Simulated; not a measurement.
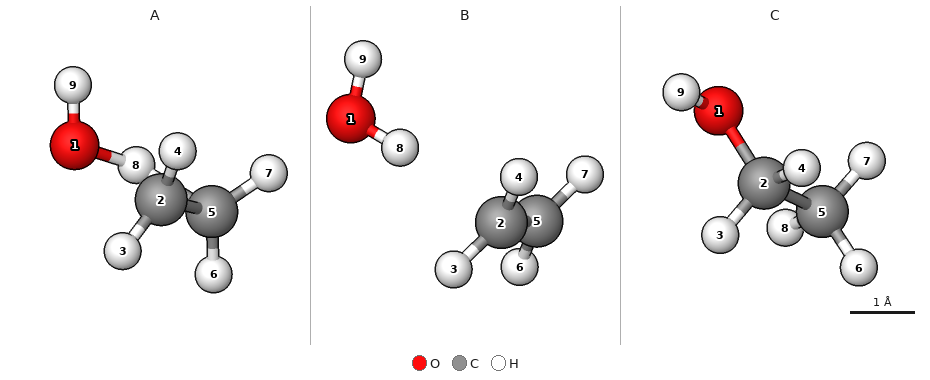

Three geometries of C$_{2}$H$_{6}$O: a saddle point and the two minima that it joins, in shuffled order. Style: ball-and-stick. Shown from a free direction. Sticks join atoms that are closer than about 1.2 times the sum of their covalent radii (a little more with hydrogen).

Stationary points at PBE0-D4/def2-TZVP, single-point energies with CCSD(T)/CBS (def2-TZVPP where no basis is named). The energies are electronic, without zero-point or thermal terms, and both ends are the minima reached downhill from the saddle, with any fragments still in contact. CCSD(T)/CBS stands for a frozen-core estimate: MP2 correlation extrapolated from def2-TZVPP and def2-QZVPP, CCSD(T) minus MP2 from the smaller set.

Which frame is the transition state, what reaction does it lead through, and what barrier is to be expected?

Answer. Frame A is the saddle point. Counted by bonded pieces, C holds C₂H₆O and B holds C₂H₄ + H₂O. From C over the saddle to B, a bond forms: O1–H8 (2.63 → 1.23 → 0.96 Å). Bonds break: O1–C2 (1.41 → 1.83 → 3.39 Å), C5–H8 (1.09 → 1.45 → 2.45 Å). The saddle has one imaginary mode, 1912i cm⁻¹. With CCSD(T)/CBS the barrier is 70.8 kcal/mol from C and 59.4 kcal/mol from B, and B lies 11.4 kcal/mol above C.

Timing: 3 of the runs behind this (PBE0-D4/def2-TZVP vibrational analysis; inputs of 9 atoms) took 59 to 64 s of wall time each, on 2 threads of Intel Xeon Platinum 8223CL. Launch command: `dft run in.yaml --threads 2 --pin off --events-out ev --progress --plain --max-ram 4352MiB`. The hosts were shared, so the times are rough. The program was a development build.
